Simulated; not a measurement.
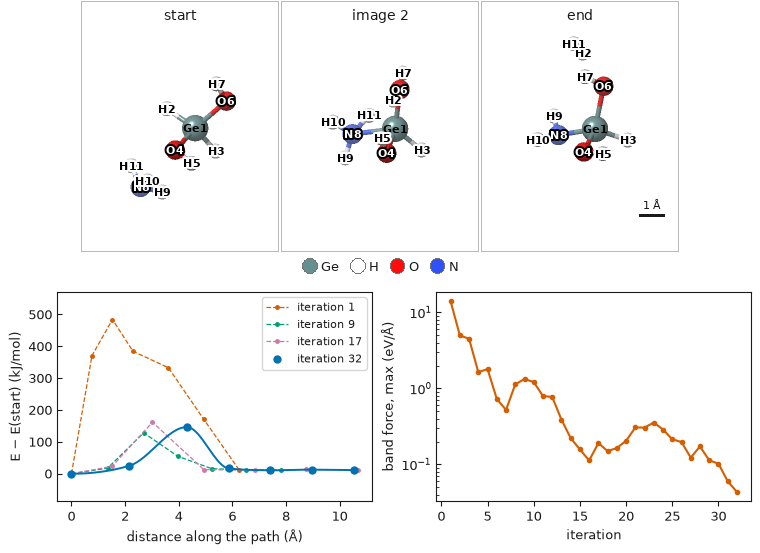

NEB run on GeNH₇O₂. Images are numbered from 0 (start) to 6 (end). The plot follows the band through its iterations. Style: ball-and-stick. Shown from a free direction.

The calculation used an electronic-structure code, RKS PBE-D4/def2-SVP. Settings: 5 movable images; climbing image; force threshold 0.05 eV/Å; iteration limit 60; starting path through a guess of the saddle point.

### How did the profile develop, and is the result final?

The run is converged, with reservations. The band converged in 32 iterations. The largest component of the band force went from 14 to 0.044 eV/Å. The climbing image converged on the top of the path. Its vibrational analysis gives one imaginary mode (1194i cm⁻¹), as a transition state must have. The first iteration put the highest image at 484.3 kJ/mol. The highest point, image 2, lies 146.4 kJ/mol above the start and 135.0 kJ/mol above the end; the end is at +11.4 kJ/mol relative to the start.

Wall times: PBE-D4/def2-SVP vibrational analysis, 40 s; PBE-D4/def2-SVP path search (11 atoms), 2.5 min. They ran on 4 threads of Arm Neoverse V2. This isn't a like-for-like benchmark. The hosts were shared with other jobs. The program was a development build.
